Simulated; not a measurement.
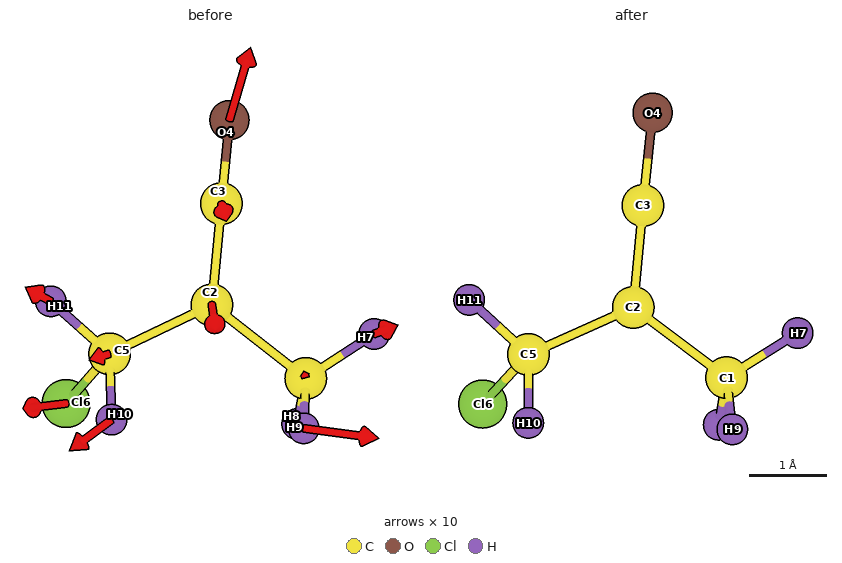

The structure of C₄H₅ClO before (left) and after (right) a relaxation, at one scale. The red arrows give the displacements, magnified 10 times.

A ball-and-stick model, seen face on.

The run prepares the start of a later molecular dynamics calculation, from a guessed geometry.

These are results of RKS r2SCAN/STO-3G, not measurements.

The input:
```yaml
crystal:
  periodic: [false, false, false]
  atoms:
    - { symbol: C, position_ang: [0.3802, -1.3049, 0.4093] }
    - { symbol: C, position_ang: [-0.2204, -0.0538, -0.3027] }
    - { symbol: C, position_ang: [-1.0885, -0.1477, -1.3067] }
    - { symbol: O, position_ang: [-1.7278, -0.2233, -2.1997] }
    - { symbol: C, position_ang: [0.2872, 1.2736, 0.1455] }
    - { symbol: Cl, position_ang: [-0.5023, 1.7593, 1.6859] }
    - { symbol: H, position_ang: [-0.013, -2.1863, -0.0458] }
    - { symbol: H, position_ang: [0.0829, -1.2446, 1.4469] }
    - { symbol: H, position_ang: [1.4287, -1.2579, 0.3769] }
    - { symbol: H, position_ang: [1.3684, 1.2573, 0.3565] }
    - { symbol: H, position_ang: [0.0699, 2.0714, -0.5455] }
basis:
  gaussian: { orbitals: STO-3G }
hamiltonian:
  xc: r2scan
relax:
  f_tol: 0.02
  max_steps: 40
scf:
  lower_state_search: "off"
```

Launched with:
```bash
dft run input.yaml --threads 1 --pin off --max-ram 2048MiB --backend cpu --events-out ev --progress --plain --runs-dir out
```

Describe what moved and what it gained.

Answer. After 6 geometry steps the energy has fallen by 1.209 eV. Largest force component: 14 eV/Å at the start, 0.014 eV/Å at the end. The largest move after the best rigid fit is that of O4, 0.12 Å. Largest moves by element: O 0.12 Å, H 0.11 Å, C 0.10 Å, Cl 0.10 Å. Near-neighbour distances that change, for instance: C3–O4 1.101 → 1.219 Å, C5–Cl6 1.798 → 1.888 Å, C1–H9 1.050 → 1.103 Å, C1–H7 1.067 → 1.099 Å. Among the angles between lasting bonds that change: H7–C1–H9 113.1° → 108.6°, C2–C1–H8 106.7° → 109.9°, C1–C2–C5 116.5° → 119.1°. The run took 22 s on 1 thread of Arm Neoverse V1, with other jobs on the host, peak memory 0.12 GiB.

Limits of the set-up: STO-3G is a minimal basis, so the numbers are rough.
